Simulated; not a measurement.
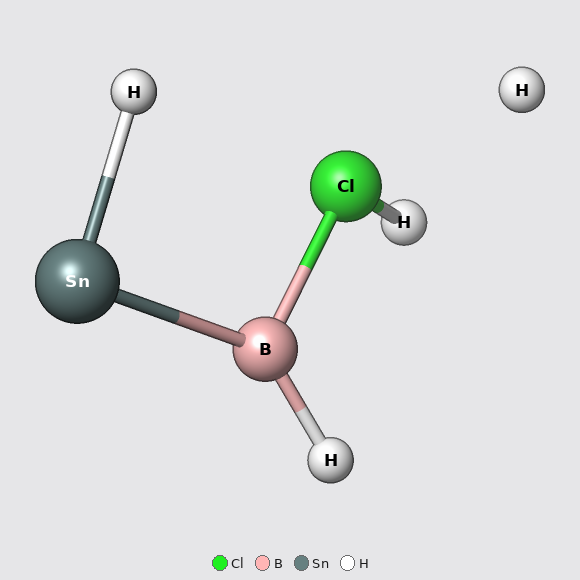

The geometry was computed by an optimisation with PBE0-D4/def2-TZVP. No frequency run is at hand to confirm it as a minimum. Level of theory: RKS PBE0-D4/def2-TZVPP, core potentials on Sn.

Predict the main results.

The species is BClH4Sn.
- HOMO energy (Kohn–Sham orbital): −5.53 eV
- LUMO energy (Kohn–Sham orbital): −3.08 eV
- HOMO–LUMO gap: 2.44 eV
- dispersion correction: −13.8 kJ/mol

The PBE0-D4/def2-TZVPP run behind this (7 atoms in its input) took 2.9 s of wall time on 2 threads of Arm Neoverse V2. The host was shared, so the time is rough. The program was a development build.
